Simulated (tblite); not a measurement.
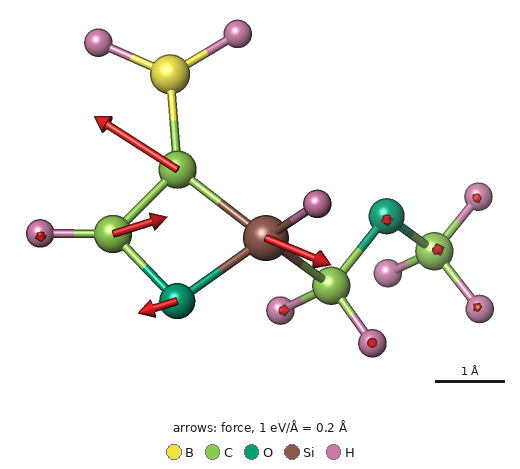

Starting geometry of C$_{4}$H$_{9}$BO$_{2}$Si with the computed forces as red arrows. The picture is a ball-and-stick view, seen at a tilt.

These are results of GFN2-xTB geometry optimisation, gas phase in tblite 0.8.0, not measurements. 

Q: What follows when this structure is relaxed?

A: It isn't relaxed: the largest force vector, on a C atom, is 7.56 eV/Å. The final displacements have little in common with the starting forces (cosine between the two patterns 0.11). Over 139 geometry steps the energy falls by 113.3 kJ/mol. The largest move after the best rigid fit is that of an H atom, 0.98 Å. By element the largest moves are H 0.98 Å, B 0.67 Å, C 0.53 Å, O 0.42 Å, Si 0.37 Å. Near-neighbour distances that change, for instance: C–Si 1.716 → 1.901 Å, C–O 1.451 → 1.349 Å, O–Si 1.648 → 1.746 Å, C–C 1.401 → 1.357 Å. Among the angles between lasting bonds that change: O–C–H 132.0° → 117.8°, C–C–O 96.7° → 109.4°, C–Si–C 112.6° → 123.9°. Among other motions, torsion angles change about C–Si by about 20°. Cost: 0.98 s on 1 thread of Arm Neoverse V1, on a shared host.
